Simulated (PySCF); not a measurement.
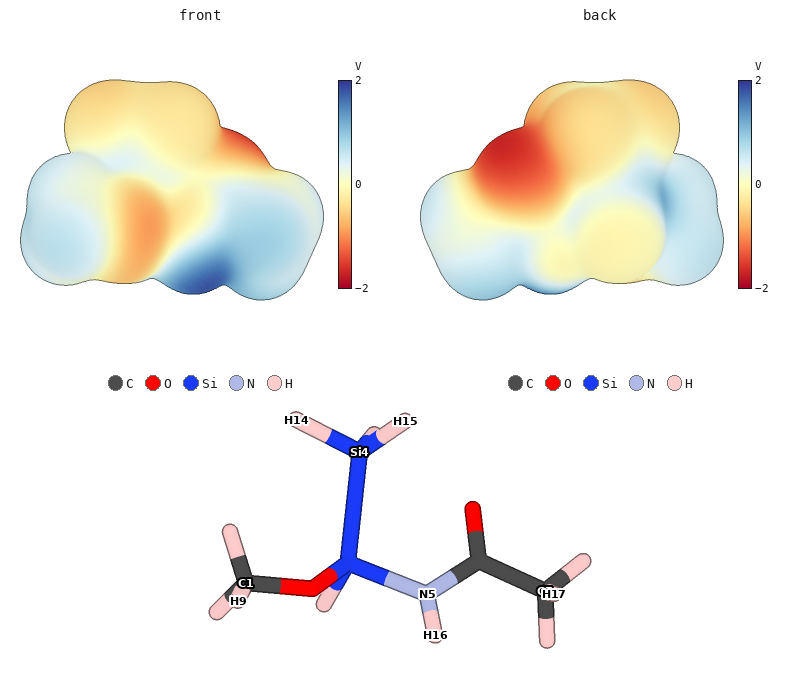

Figure 1: C$_{3}$H$_{11}$NO$_{2}$Si$_{2}$. The molecular electrostatic potential painted on the density surface at 0.001 e/bohr³, seen from the front and from behind; red is negative and blue positive. The bare structure is drawn below in the same view.

Geometry: GFN2-xTB.

Computed with PBE0/pcSseg-1, SCF density, gas phase, non-relativistic (PySCF).

Input

```
{"job": {"kind": "nmr", "xc": "PBE0", "basis": "pcSseg-1"}, "charge": 0, "multiplicity": 1}
C      1.905089    -1.816200     1.913080
O      1.090858    -1.452409     0.843924
Si    -0.053461    -0.289742     0.890405
Si     0.623230     1.903254     0.987900
N     -0.711754    -0.532687    -0.721930
C     -1.193320     0.523323    -1.391121
C     -1.781533     0.244090    -2.755413
O     -1.153824     1.648723    -0.920201
H      2.626381    -2.552875     1.558119
H      2.437401    -0.950252     2.312252
H      1.307815    -2.253184     2.717170
H     -1.137734    -0.765892     1.775427
H     -0.442476     2.804801     1.405482
H      1.666022     2.030877     2.042085
H      1.304899     2.373226    -0.219285
H     -0.732854    -1.428587    -1.182292
H     -1.009010    -0.150175    -3.413150
H     -2.176288     1.164685    -3.175824
H     -2.579246    -0.491725    -2.674090
```

Launched as:

```sh
OMP_NUM_THREADS=1 python probes_run.py task.json out
```

Describe the electrostatic potential map.

Answer. The most negative region (about −1.6 V) lies over O8, the most positive (about +1.7 V) over H16. O8 is a likely acceptor of a hydrogen bond.

What dipole moment does the calculation give?

Answer. Its dipole moment is 3.52 D.

Cost: the PBE0/pcSseg-1 NMR shielding run behind this (19 atoms in its input) took 82 s (wall time) on one thread of Arm Neoverse N1, with a peak memory of 0.91 GiB. The host was shared with other jobs.
